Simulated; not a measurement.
```xyz
7
charge -1, multiplicity 1
Li   -1.1869    0.0609   -2.5690
Si   -1.4517   -0.7357   -0.0987
F    -2.3681    0.4257    0.7027
Si    0.7741   -0.0035    0.3837
H     1.6999   -0.9481   -0.3436
H     1.1810   -0.1627    1.8365
H     1.3517    1.3633    0.0884
```

Work out the structure from the coordinates.

It has 7 atoms: 1 fluorine, 3 hydrogen, 1 lithium and 2 silicon (FH₃LiSi₂⁻). As SMILES it reads `[Li][Si-](F)[SiH3]`. Among its groups: Si–H bond. The point group is C1. Coordination, clear cases only: 1 Si trigonal pyramidal.

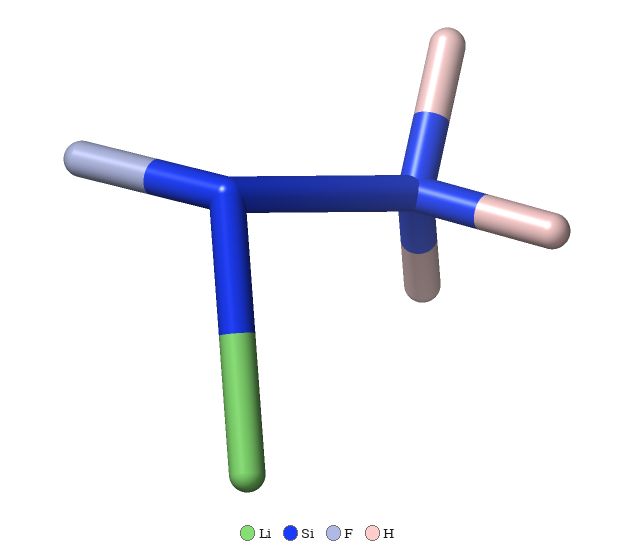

Simulated data, not a measurement (program: the program).

Timing: the PBE0-D4/def2-TZVPPD run behind this (7 atoms in its input) needed 5.5 s (wall time) on 2 threads of Arm Neoverse V1. The host was shared, and the program was a development build.
